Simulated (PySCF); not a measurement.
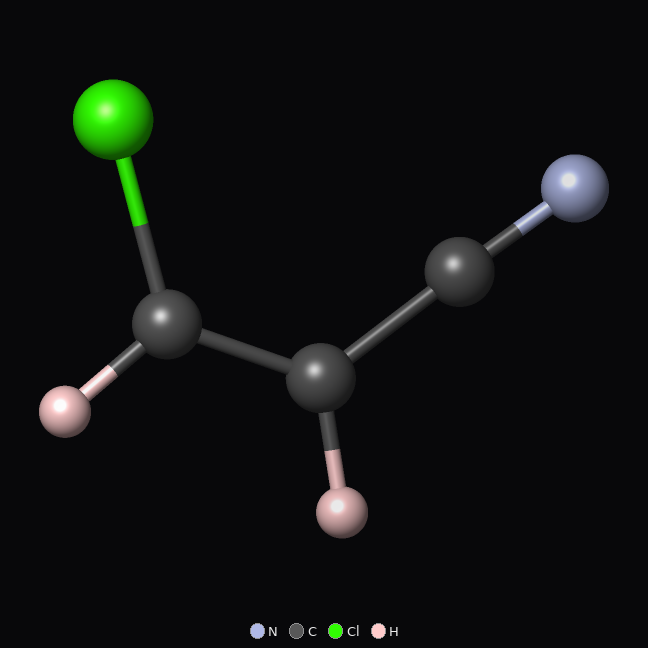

The computed structure is the end point of a PBE0-D3(BJ)/def2-SVP optimisation. No frequency run is at hand to confirm it as a minimum.

Question: Count the atoms of each element.

Answer: C₃H₂ClN, 7 atoms: 3 carbon, 2 hydrogen, 1 chlorine and 1 nitrogen.

Question: Describe its rings.

Answer: It has no ring.

Question: Give a SMILES string for it.

Answer: N#C/C=C\Cl

Time and hardware: the PBE0-D3(BJ)/def2-SVP geometry optimisation behind this (7 atoms in its input) took 11 s (wall time) on one thread (processor not recorded).
